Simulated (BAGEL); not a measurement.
# H3OSi− (SMILES [O-][SiH3]): HF/3-21G (density fitting with qzvpp-jkfit)

What is the vertical ionisation energy of H3OSi− at HF/3-21G (density fitting with qzvpp-jkfit)? 

The results are computed with BAGEL 1.2.2.

## 1. The system as given

H3OSi− has 5 atoms, charge -1, and is taken as a singlet. SMILES: `[O-][SiH3]`. The shape comes from GFN2-xTB, which is rough for such elements, and wasn't checked as a minimum.

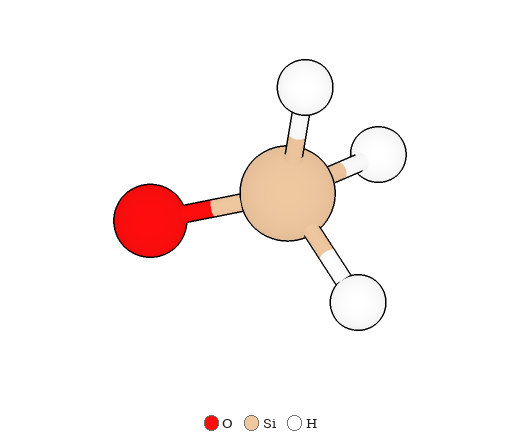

The structure, seen from a chosen angle (oxygen red, silicon light orange, hydrogen white).

## 2. A single-point energy at HF/3-21G (density fitting with qzvpp-jkfit)

job.json reads:

```json
{ "bagel": [

{
  "title": "molecule",
  "basis": "3-21g",
  "df_basis": "qzvpp-jkfit",
  "angstrom": true,
  "geometry": [
    { "atom": "O", "xyz": [      -1.444170,       0.271390,       0.700100 ] },
    { "atom": "Si", "xyz": [      -0.082700,       0.015600,       0.039800 ] },
    { "atom": "H", "xyz": [      -0.104440,      -0.247420,      -1.452600 ] },
    { "atom": "H", "xyz": [       0.697830,      -1.174610,       0.561420 ] },
    { "atom": "H", "xyz": [       0.933480,       1.135040,       0.151280 ] }
  ]
},

{
  "title": "hf",
  "charge": -1
},

{
  "title": "print",
  "file": "orbitals.molden",
  "orbitals": true
}

]}
```

Started as:

```console
$ BAGEL_NUM_THREADS=1 BAGEL job.json > job.out
```

The program printed:

```text
* using 1 threads per process

  ===============================================================
  ===============================================================

  *** Geometry ***

  { "atom" : "O", "xyz" : [     -2.729086,      0.512853,      1.322997 ] },
  { "atom" : "Si", "xyz" : [     -0.156280,      0.029480,      0.075211 ] },
  { "atom" : "H", "xyz" : [     -0.197363,     -0.467556,     -2.745016 ] },
  { "atom" : "H", "xyz" : [      1.318708,     -2.219691,      1.060930 ] },
  { "atom" : "H", "xyz" : [      1.764022,      2.144915,      0.285878 ] },

  Number of auxiliary basis functions:      259

  Since a DF basis is specified, we compute 2- and 3-index integrals:
    o Being stored without compression. Storage requirement is 0.002 GB

  Number of basis functions:       28
  Number of electrons      :       25

    * METHOD: MOLECULE                             0.05

  *** RHF ***

  === Nuclear Repulsion ===
    58.8634692111

      * DIIS with orbital gradients will be used.

  === RHF iteration (3-21g) ===
      0       -363.34382051          0.05137971           0.00
      1       -363.39572663          0.04698109           0.00
      2       -363.55055806          0.00196792           0.00
      3       -363.55111085          0.00023932           0.00
      4       -363.55112530          0.00007305           0.00
      5       -363.55112616          0.00001997           0.00
      6       -363.55112623          0.00000389           0.00
      7       -363.55112623          0.00000126           0.00
      8       -363.55112623          0.00000028           0.00
      9       -363.55112623          0.00000006           0.00
     10       -363.55112623          0.00000001           0.00
    * SCF iteration converged.

    * Permanent dipole moment:
           (   -0.649119,     0.121839,     0.316197) a.u.

    * METHOD: HF                                   0.09

    * METHOD: PRINT                                0.00

  ===============================================================
```

Wall time 0.36 s (1 thread of AMD EPYC 7B13 (Zen 3), shared host); peak memory 0.079 GiB.

## 3. Doublet neutral H3OSi, same level

input.json reads:

```json
{ "bagel" : [

{
  "title" : "molecule",
  "basis" : "3-21g",
  "df_basis" : "qzvpp-jkfit",
  "angstrom" : "true",
  "geometry" : [
    { "atom" : "O", "xyz" : [      -1.444170,       0.271390,       0.700100 ] },
    { "atom" : "Si", "xyz" : [      -0.082700,       0.015600,       0.039800 ] },
    { "atom" : "H", "xyz" : [      -0.104440,      -0.247420,      -1.452600 ] },
    { "atom" : "H", "xyz" : [       0.697830,      -1.174610,       0.561420 ] },
    { "atom" : "H", "xyz" : [       0.933480,       1.135040,       0.151280 ] }
  ]
},

{ "title" : "uhf", "nopen" : 1 },

{ "title" : "print", "file" : "orbitals.molden", "orbitals" : "true" }

]}
```

Started as:

```console
$ BAGEL_NUM_THREADS=1 BAGEL input.json > input.out
```

The program printed:

```text
* using 1 threads per process

  ===============================================================
  ===============================================================

  *** Geometry ***

  { "atom" : "O", "xyz" : [     -2.729086,      0.512853,      1.322997 ] },
  { "atom" : "Si", "xyz" : [     -0.156280,      0.029480,      0.075211 ] },
  { "atom" : "H", "xyz" : [     -0.197363,     -0.467556,     -2.745016 ] },
  { "atom" : "H", "xyz" : [      1.318708,     -2.219691,      1.060930 ] },
  { "atom" : "H", "xyz" : [      1.764022,      2.144915,      0.285878 ] },

  Number of auxiliary basis functions:      259

  Since a DF basis is specified, we compute 2- and 3-index integrals:
    o Being stored without compression. Storage requirement is 0.002 GB

  Number of basis functions:       28
  Number of electrons      :       25

    * METHOD: MOLECULE                             0.04

  *** Open-shell HF ***

  === Nuclear Repulsion ===
    58.8634692111

      * DIIS with orbital gradients will be used.

  === UHF iteration (3-21g) ===
      0       -363.17733842          0.10369932           0.00
      1       -363.20255356          0.11862990           0.00
      2       -363.29715494          0.10449036           0.00
      3       -363.49203285          0.01282249           0.00
      4       -363.51173937          0.00675022           0.00
      5       -363.51779274          0.00226593           0.00
      6       -363.51827531          0.00074478           0.00
      7       -363.51857371          0.00013496           0.00
      8       -363.51866577          0.00007002           0.00
      9       -363.51870201          0.00002993           0.00
     10       -363.51870569          0.00000792           0.00
     11       -363.51870570          0.00000640           0.00
     12       -363.51870576          0.00000423           0.00
     13       -363.51870575          0.00000152           0.00
     14       -363.51870576          0.00000068           0.00
     15       -363.51870577          0.00000035           0.00
     16       -363.51870577          0.00000029           0.00
     17       -363.51870577          0.00000028           0.00
     18       -363.51870577          0.00000027           0.00
     19       -363.51870577          0.00000027           0.00
     20       -363.51870577          0.00000027           0.00
     21       -363.51870577          0.00000027           0.00
     22       -363.51870577          0.00000027           0.01
     23       -363.51870577          0.00000027           0.00
     24       -363.51870577          0.00000027           0.00
     25       -363.51870577          0.00000027           0.00
     26       -363.51870577          0.00000027           0.01
     27       -363.51870577          0.00000027           0.01
     28       -363.51870577          0.00000027           0.00
     29       -363.51870577          0.00000027           0.00
     30       -363.51870577          0.00000027           0.00
     31       -363.51870577          0.00000027           0.00
     32       -363.51870577          0.00000027           0.00
     33       -363.51870577          0.00000027           0.00
     34       -363.51870577          0.00000027           0.00
     35       -363.51870577          0.00000027           0.00
     36       -363.51870577          0.00000027           0.00
     37       -363.51870578          0.00000027           0.00
     38       -363.51870578          0.00000027           0.00
     39       -363.51870578          0.00000027           0.01
     40       -363.51870578          0.00000027           0.00
     41       -363.51870578          0.00000026           0.00
     42       -363.51870578          0.00000026           0.01
     43       -363.51870578          0.00000025           0.01
     44       -363.51870578          0.00000025           0.01
     45       -363.51870578          0.00000025           0.00
     46       -363.51870580          0.00000056           0.00
     47       -363.51870581          0.00000203           0.00
     48       -363.51870580          0.00000043           0.00
     49       -363.51870580          0.00000054           0.00
     50       -363.51870580          0.00000028           0.00
     51       -363.51870579          0.00000042           0.00
     52       -363.51870581          0.00000043           0.00
     53       -363.51870581          0.00000032           0.00
     54       -363.51870582          0.00000032           0.00
     55       -363.51870582          0.00000050           0.00
     56       -363.51870583          0.00000111           0.00
     57       -363.51870584          0.00000078           0.00
     58       -363.51870585          0.00000119           0.00
     59       -363.51870585          0.00000076           0.00
     60       -363.51870586          0.00000606           0.00
     61       -363.51870586          0.00000137           0.00
     62       -363.51870586          0.00000296           0.00
     63       -363.51870586          0.00000090           0.00
     64       -363.51870586          0.00000009           0.00
     65       -363.51870586          0.00000026           0.00
     66       -363.51870586          0.00000015           0.00
     67       -363.51870586          0.00000002           0.01
     68       -363.51870586          0.00000001           0.00
     69       -363.51870586          0.00000002           0.00
     70       -363.51870586          0.00000002           0.01
     71       -363.51870586          0.00000001           0.01
     72       -363.51870586          0.00000001           0.00
     73       -363.51870586          0.00000000           0.01
    * SCF iteration converged.

    * S^2 (UHF) is 0.7585

    * Permanent dipole moment:
           (   -0.337029,     0.073823,     0.037082) a.u.

    * METHOD: UHF                                  0.38

    * METHOD: PRINT                                0.00

  ===============================================================
```

Wall time 0.65 s (1 thread of AMD EPYC 7B13 (Zen 3), shared host); peak memory 0.079 GiB.

## 4. Outcome

At HF/3-21G (density fitting with qzvpp-jkfit):

| quantity | value |
| --- | --- |
| singlet H3OSi−: total energy | -363.55113 Eh |
| singlet H3OSi−: HOMO energy | -3.50 eV |
| singlet H3OSi−: LUMO energy | 11.42 eV |
| singlet H3OSi−: HOMO–LUMO gap | 14.92 eV |
| doublet neutral H3OSi: total energy | -363.51871 Eh |
| doublet neutral H3OSi: dipole moment | 0.88 D |
| doublet neutral H3OSi: ⟨S²⟩ | 0.758 |
| vertical ionisation energy (to the doublet neutral) | 0.882 eV |

What this shows: The vertical ionisation energy comes to 0.88 eV (20.3 kcal/mol). −ε(HOMO) before ionisation, 3.50 eV, is 2.62 eV above this ionisation energy.
